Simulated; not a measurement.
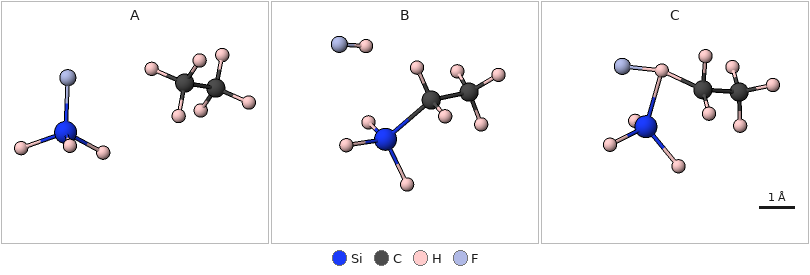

3 geometries from a converged minimum-energy path of C$_{2}$H$_{9}$FSi, shuffled. A ball-and-stick model, seen face on.

Computed with an electronic-structure code, RKS PBE0/6-31G*. Run with 7 movable images; climbing image; force threshold 0.03 eV/Å; iteration limit 60; starting path through a guess of the saddle point.

Question: Which of them lies highest in energy?

Answer: C. In order along the path, whose images run from 0 to 8: B (image 1, +8.0 kJ/mol), C (image 3, +143.4 kJ/mol), A (image 8, −148.5 kJ/mol). Breaking: F–H (0.93 → 2.57 Å), C–Si (1.88 → 3.88 Å). Forming: C–H (3.24 → 1.10 Å), F–Si (3.27 → 1.61 Å).

Time and hardware: of two timed runs behind this, the shorter took 68 s of wall time and the longer 3.3 min, on 2 threads of Intel Xeon 6975P-C (Granite Rapids). The hosts were shared, and the program was a development build.
